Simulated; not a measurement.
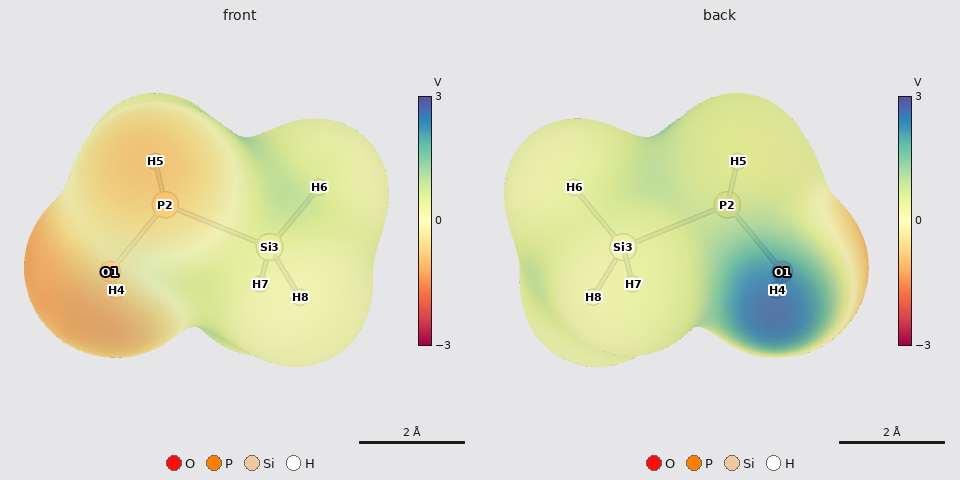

Figure 1: H₅OPSi (SMILES OP[SiH3]). The molecular electrostatic potential painted on the density surface at 0.002 e/bohr³, seen from the front and from behind; red is negative and blue positive.

Level of theory: RKS PBE/def2-mTZVP.

```xyz
8

O    -1.1438    0.2165   -1.4298
P    -0.2809    1.1022   -0.2678
Si   -0.8726    3.2618   -0.7761
H    -2.0725    0.5084   -1.5119
H    -1.1944    1.0481    0.8554
H    -0.5590    4.1390    0.3992
H    -2.3398    3.3632   -1.0893
H    -0.1000    3.7372   -1.9656
```

Describe the electrostatic potential map.

The most negative region (about −1.2 V) lies over O1, the most positive (about +2.6 V) over H4. O1 is a likely acceptor of a hydrogen bond.

The PBE/def2-mTZVP relaxation behind this (8 atoms in its input) needed 18 s of wall time on one thread of Arm Neoverse V1, with a peak memory of 0.14 GiB. The host was shared with other jobs. The program was a development build.
